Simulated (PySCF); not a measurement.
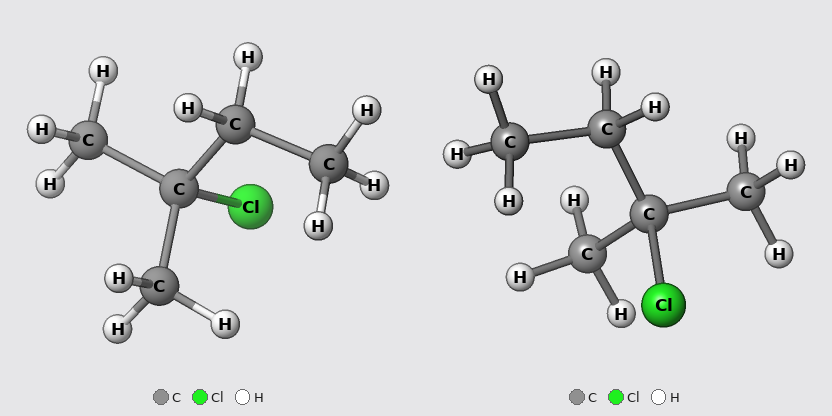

Two views of one molecule.

The geometry was computed by an optimisation with PBE0-D3(BJ)/def2-SVP. No frequency run is at hand to confirm it as a minimum.

Describe the molecule.

The molecule is C₅H₁₁Cl. SMILES: `CCC(C)(C)Cl`. It has no ring. Among its groups: C–Cl bond. Coordination: 5 C tetrahedral.

More results for the same structure follow; atom numbers are the same in all pictures, views and colours differ.

**Excitation**

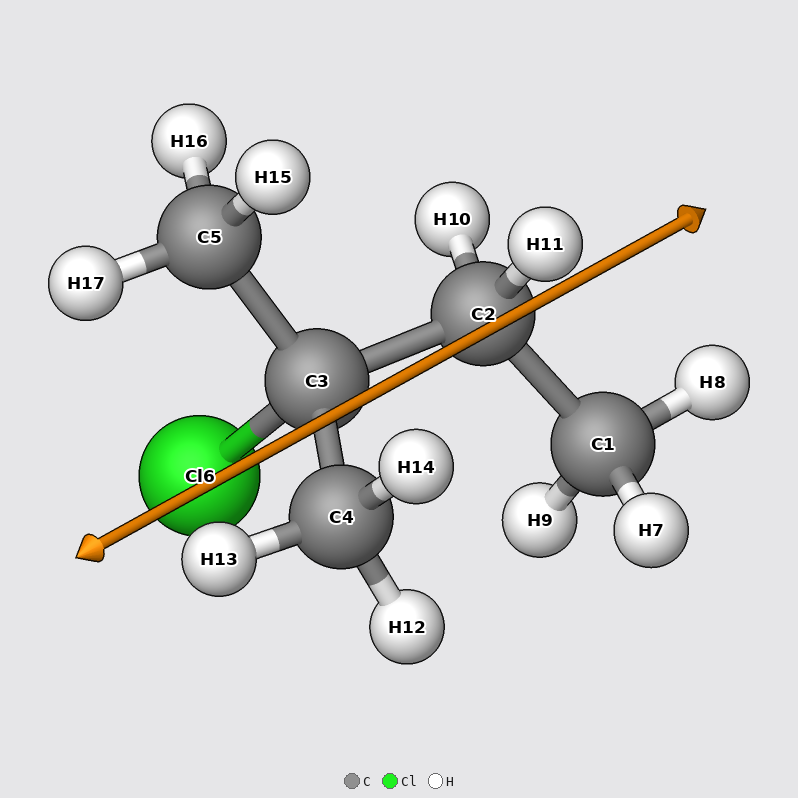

The double arrow shows the direction of the transition dipole to excited singlet state 4 (its length means nothing). No frequency run is at hand to confirm it as a minimum. Method: TDDFT PBE0/def2-SVPD, vertical, IEF-PCM acetone (non-equilibrium linear response), core orbitals frozen in the response (PySCF 2.14.0).

Where does the transition lie, and how strong is it?

Answer. 8.10 eV (153 nm), oscillator strength 0.071, mainly HOMO−1 → LUMO+1 (weight 0.86); transition dipole 1.52 D.

**Quadrupole coupling**

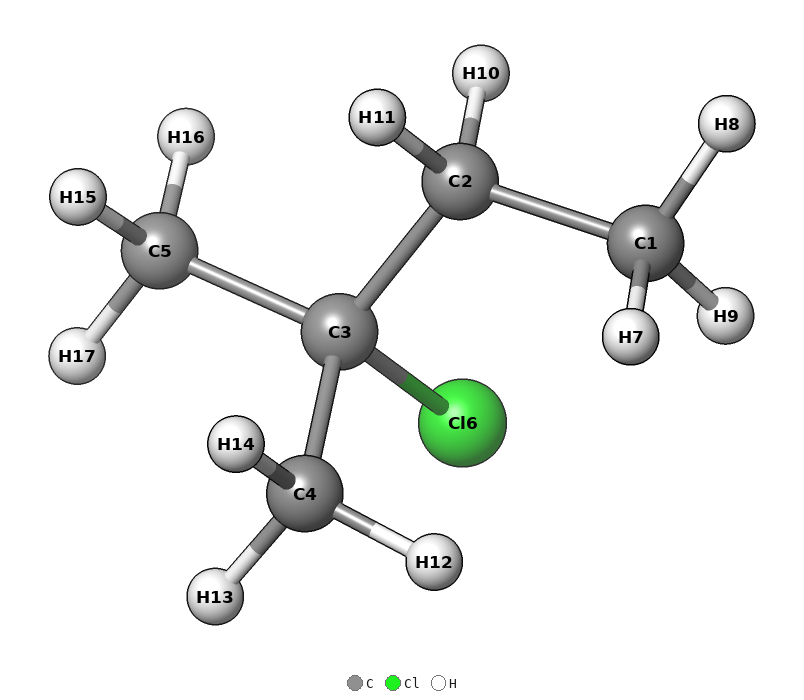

No frequency run is at hand to confirm it as a minimum. Electric field gradients from the ground-state density, PBE0/pcSseg-1 in acetone (IEF-PCM) (PySCF 2.14.0), non-relativistic apart from any core potentials.

Give the largest field-gradient component, the quadrupole coupling constant and the asymmetry for 35Cl at Cl6 (Q = −81.7 mb).

```csv
atom,V_zz (a.u.),e²qQ/h (MHz),η
Cl6,3.463,−66.5,0.01
```

**Charges**

The questions are on Hirshfeld charges. No frequency run is at hand to confirm it as a minimum. Level of theory: PBE0/pcSseg-1 in acetone (IEF-PCM) (PySCF 2.14.0).

Give the Hirshfeld charges atom by atom.

```csv
atom,value (e)
C1,−0.12
C2,−0.07
C3,0.07
C4,−0.12
C5,−0.12
Cl6,−0.10
H7,0.04
H8,0.05
H9,0.02
H10,0.04
H11,0.05
H12,0.04
H13,0.04
H14,0.05
H15,0.05
H16,0.04
H17,0.04
```

**NMR shielding**

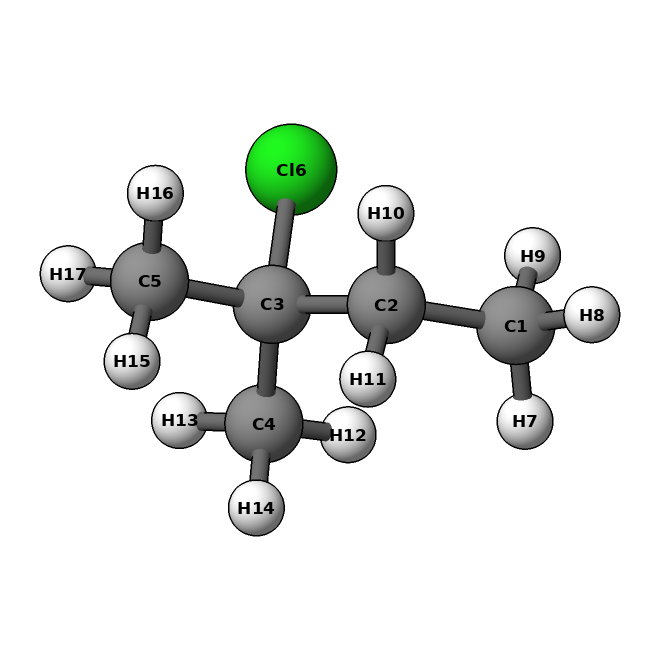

No frequency run is at hand to confirm it as a minimum. Method: GIAO PBE0/pcSseg-1 NMR shielding, non-relativistic, IEF-PCM methanol (PySCF 2.14.0). Principal shieldings σ11 ≤ σ22 ≤ σ33, span Ω = σ33 − σ11, skew κ = 3(σiso − σ22)/Ω.

Give the shielding tensors of the Cl atoms.

```json
{"atom": "Cl6", "σ11": "511.5", "σ22": "624.2", "σ33": "1059.6", "σiso": "731.7", "Ω": "548.1", "κ": "0.59"}
```

Shieldings and span in ppm.

Wall-clock times with 17 atoms in the input: PBE0/pcSseg-1 NMR shielding (2 runs), 18 to 19 s each; PBE0-D3(BJ)/def2-SVP geometry optimisation, 33 s; TDDFT PBE0/def2-SVPD, 34 s. They ran on one thread (processor not recorded). This isn't a like-for-like benchmark.
